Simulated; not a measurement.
# Single-point calculation of LaSi₂

LaSi₂ (I4₁/amd, 6 atoms in the cell), computed with DFT PBE, scalar-relativistic, plane waves, PAW, no spin polarisation.

The structure was built on a prototype by a generator; it need not be a known phase. Figures and captions count atoms from 1; the log counts them from 0 in places.

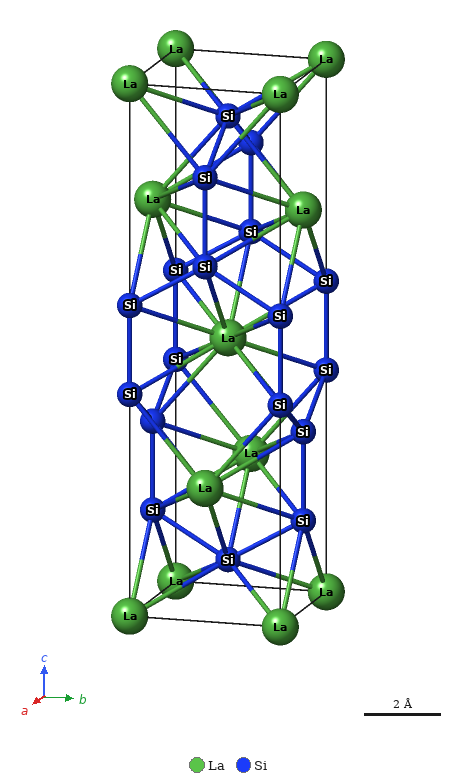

The structure (ball-and-stick view of the cell 2 times as large as that of the calculation, set on its symmetry axes, seen slightly off an axis).

The input:
```yaml
crystal:
  lattice:
    - [-2.0846519655, 2.0846519655, 7.2482833492]
    - [2.0846519655, -2.0846519655, 7.2482833492]
    - [2.0846519655, 2.0846519655, -7.2482833492]
  atoms:
    - { symbol: La, position: [0.0, 0.0, 0.0] }
    - { symbol: La, position: [0.75, 0.25, 0.5] }
    - { symbol: Si, position: [0.4165, 0.4165, 0.0] }
    - { symbol: Si, position: [0.1665, 0.6665, 0.5] }
    - { symbol: Si, position: [0.3335, 0.8335, 0.5] }
    - { symbol: Si, position: [0.5835, 0.5835, 0.0] }
basis:
  ecutwfc: 420
kpoints:
  mp_grid: { grid: [6, 6, 6] }
hamiltonian:
  xc: pbe
scf:
  occupations: { method: gaussian, width: 0.1 }
output:
  forces: true
  stress: true
  eigenvalues: true
```

Run on 4 threads of Arm Neoverse V1, 24 GiB of memory available, shared host.

Launched with:
```bash
dft run input.yaml --threads 4 --pin off --max-ram 10240MiB --backend cpu --events-out ev --progress --plain --runs-dir out
```

The program's output:
```
basis.fft_grid_basis auto: the FFT boxes are laid along the combinations [[1, 0, 1], [0, 1, 1], [0, 0, 1]] of the cell's own vectors, 4.169, 4.169 and 7.825 Å long. The dense box has 30×30×54 points. Along the cell's own vectors, as sized, it would have 54×54×54, 3.24 times as many. Of the 16 symmetry operations that the crystal satisfies within crystal.symmetry.tolerance (time reversal apart; of a slab, those that keep its plane) the dense box along the cell's own vectors carries 16, and the one as laid loses 12 of those. basis.fft_grid_basis: typed keeps the cell's own vectors: state it where this run's energies or levels are differenced outside the engine with another run's, or held beside a run that keeps those vectors.
Engine: dft, aarch64-unknown-linux-gnu
Pseudopotentials: kind: paw
Pseudopotential: La, paw, valence charge 11, recommended cutoff 420 eV (normal), La.paw
Pseudopotential: Si, paw, valence charge 4, recommended cutoff 420 eV (normal), Si.paw
Functional definition: PBE
  parameter kappa = 0.804
  parameter beta = 0.06672455060314922
  exchange = pbe_x(kappa = kappa, mu = beta*pi^2/3)
  correlation = pbe_c(beta = beta)
Crystal: 6 atoms, lattice volume = 125.998 Å³
Basis set: ecut = 420 eV, 2437 PW (Γ), FFT grids on a1+a3, a2+a3, a3, exchange–correlation on 60×60×108 points (8 copies of the dense FFT grid, shifted against one another)
Bands: 25, of which v1, the nominal top of the filled ones, is band 19 counted from 1 (18 counted from 0)
Symmetry: 16 space group operations
Space group: I41/amd (ITA 141), of the structure as read, at distance tolerance 5.0e-5 Å
k-points: 30 of 216
Non-local potential: La, projectors of the file, l = 0: 3, l = 1: 2, l = 2: 2, l = 3: 3
Non-local potential: Si, projectors of the file, l = 0: 2, l = 1: 2, l = 2: 2
PAW form: soft (Blöchl's): semilocal exchange-correlation on the pseudo side does not see the compensation charge
PAW one-centre angular grid: La, 590 points (default); XC on 64 Gauss nodes
PAW one-centre angular grid: Si, 110 points (default); XC on 64 Gauss nodes
Initial density: superposition of atomic densities (neutral atoms: chi_scale 0, normalization atom), corrected by the library's trained network
Initial wavefunctions: pseudopotential atomic-orbital guess
Functional: x = pbe(κ = 0.804, μ = 0.2195149727645171), c = pbe(β = 0.06672455060314922)
SCF iter   1: F=—  HF=-15047.347603 eV  |F-HF|=—  |Δ(HF+E_count)|=         —  Δρ=2.05e-3  dr2=7.25e-3  ethr=1.77e-3  ⟨swp⟩=7.4  Hψ=4170  notcnv=0
preconditioner: auto → Kerker (q_TF=auto, 2.234 Å⁻¹)  [metal: Δε(μ)=0.007 eV  Ē_g=9.975 eV  σ=0.100 eV  W_gap=0.04  n_scr=24 (ndim 8)  ℏωp=19.3 eV  f_vac=0.000  D(μ)=3.97/eV (n_scr^D=32)]
SCF iter   2: F=—  HF=-15047.345756 eV  |F-HF|=—  |Δ(HF+E_count)|=   1.85e-3  Δρ=1.18e-3  dr2=2.46e-3  ethr=1.91e-5  ⟨swp⟩=2.2  Hψ=1461  notcnv=0
SCF iter   3: F=—  HF=-15047.345229 eV  |F-HF|=—  |Δ(HF+E_count)|=   5.27e-4  Δρ=1.60e-4  dr2=4.66e-5  ethr=6.48e-6  ⟨swp⟩=2.1  Hψ=1058  notcnv=0
SCF iter   4: F=—  HF=-15047.345215 eV  |F-HF|=—  |Δ(HF+E_count)|=   1.36e-5  Δρ=8.03e-5  dr2=1.11e-5  ethr=1.23e-7  ⟨swp⟩=2.2  Hψ=1226  notcnv=0
SCF iter   5: F=—  HF=-15047.345214 eV  |F-HF|=—  |Δ(HF+E_count)|=   1.03e-6  Δρ=1.25e-5  dr2=2.53e-7  ethr=2.91e-8  ⟨swp⟩=2.5  Hψ=1104  notcnv=0
SCF iter   6: F=-15047.345214 eV  HF=-15047.345214 eV  |F-HF|=6.24e-10  |Δ(HF+E_count)|=   9.25e-9  Δρ=3.09e-6  dr2=1.33e-8  ethr=2.63e-10  ⟨swp⟩=11.2  Hψ=3922  notcnv=0
SCF 1 converged in 6 iterations: F = -15047.345214 eV  dr2 = 1.33e-8
  greatest PAW one-centre occupation: 0.971 electrons in one spin orbital (limit 2), on the La atom at site 1 (counted from 0), in its partial waves of l = 0
```

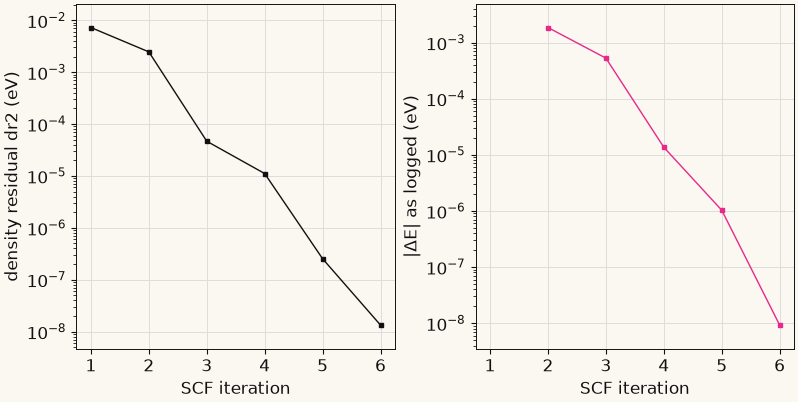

Convergence of the self-consistent field: density residual dr2 and size of the energy change against the SCF iteration. The residual falls at every step.

```
SCF converged after 6 iterations
Free energy (F): -15047.345214 eV
Harris-Foulkes:  -15047.345214 eV  (|F-HF|=6.24e-10)
Internal energy: -15047.325087 eV  (E = F + TS)
E sigma→0 (E₀):  -15047.335151 eV
Entropy (-TS):   -0.020127 eV (-3.354 meV/atom)
Fermi energy:    11.226356 eV
--- Per-component energies (eV) ---
  E_band       = 5.883445
  E_kinetic    = 552.006033
  E_local      = -644.523118  (includes V_loc(G=0)·N_el)
  E_nonlocal   = 294.234154
  E_hartree    = 214.519544
  E_xc         = -503.777890
  E_vxc        = -488.071165  (∫ρ·V_xc dr)
  E_paw        = -12883.804696  (= ΣΔE_a)
  E_vpaw       = -136.802786  (= ΣTr[D̂ρ^β])
  E_aug_tail   = 0.000027  (compensation charges beyond the density's cutoff)
  E_ewald      = -2075.979142
  E_smearing   = -0.020127  (= −TS)
  E_closure    = 0.000000  (closes the sum)
  Σ components = -15047.345214   (vs F -15047.345214, Δ=0.00e0)
--- Forces (eV/Å), atoms counted from 1 ---
  atom   1  La    -0.00000000     0.00000000     0.00000000
  atom   2  La    -0.00000000    -0.00000000     0.00000000
  atom   3  Si     0.00000000     0.00000000     0.10650090
  atom   4  Si     0.00000000    -0.00000000     0.10650090
  atom   5  Si     0.00000000     0.00000000    -0.10650090
  atom   6  Si     0.00000000    -0.00000000    -0.10650090
  max |Σ_I F_I| component: 2.08e-17 eV/Å
--- Stress (GPa, compression-positive) ---
        3.171615      -0.000000       0.000000
       -0.000000       3.171615      -0.000000
        0.000000       0.000000       1.281732
  P = ⅓ Tr σ = 2.5417 GPa (25.417 kbar)
--- Band table (eV; the first three rows and the last of 30) ---
  k-point 0: bands = ["-21.0775", "-21.0342", "-5.3462", "-4.7808", "-4.7808", "-4.7702", "-4.7702", "-4.6878", "-0.0229", "2.4624", "3.1222", "7.9380", "7.9380", "8.1673", "8.6866", "9.1606", "9.1606", "10.4362", "10.6146", "10.7515", "12.1009", "12.5233", "12.5233", "12.6026", "12.6026"]
  k-point 1: bands = ["-21.0627", "-21.0258", "-5.2479", "-4.9554", "-4.8989", "-4.8926", "-4.8639", "-4.6730", "0.5617", "2.4582", "3.3784", "6.7281", "6.7465", "7.9401", "8.3807", "9.3552", "10.4140", "10.5326", "10.6170", "10.9887", "11.1968", "11.7714", "12.5475", "13.0233", "13.2631"]
  k-point 2: bands = ["-21.0318", "-21.0112", "-5.1471", "-5.1160", "-5.0899", "-5.0489", "-4.9644", "-4.7056", "1.3913", "2.6437", "2.8030", "5.4076", "6.8230", "7.2048", "7.8758", "9.3632", "9.4644", "9.7727", "10.8616", "11.8643", "12.2003", "13.0874", "13.2479", "13.4351", "13.4922"]
  k-point 29: bands = ["-21.0560", "-21.0560", "-5.0428", "-5.0428", "-4.8347", "-4.8347", "-4.7149", "-4.7149", "0.8242", "0.8242", "5.4557", "5.4557", "7.9460", "7.9460", "9.1057", "9.1057", "9.1967", "9.1967", "11.8186", "11.8186", "12.3369", "12.3369", "13.1109", "13.1109", "13.2530"]
```

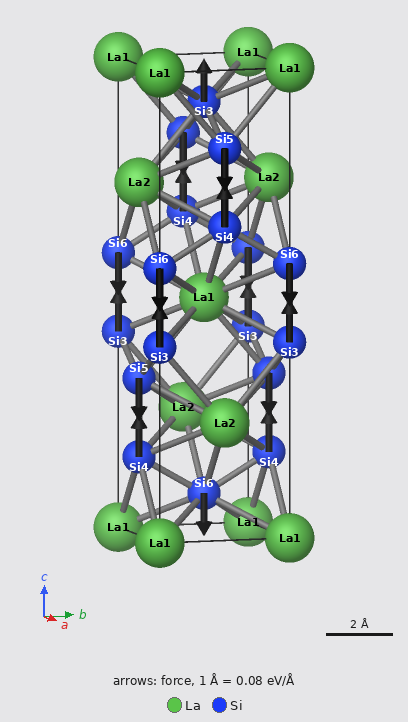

Forces on the atoms as black arrows (ball-and-stick view of the cell 2 times as large as that of the calculation, set on its symmetry axes, seen slightly off an axis; atoms are numbered from 1 in the order of the input). The largest act on all 4 Si atoms (0.11 eV/Å). The geometry is not a stationary point of this energy.

Results in brief:

```json
{"quantity": "outcome", "value": "converged"}
{"quantity": "space group (tolerance 0.01 Å)", "value": "I4₁/amd (141)"}
{"quantity": "electrons treated", "value": "38"}
{"quantity": "free energy", "value": "−15047.3452 eV"}
{"quantity": "Fermi energy", "value": "11.226 eV"}
{"quantity": "gap on the k-point mesh", "value": "none (metallic)"}
{"quantity": "pressure", "value": "2.54 GPa"}
{"quantity": "largest force (length of the vector)", "value": "0.107 eV/Å"}
{"quantity": "wall time", "value": "2.5 s (CPU time 7.7 s)"}
{"quantity": "peak memory", "value": "0.47 GiB"}
```
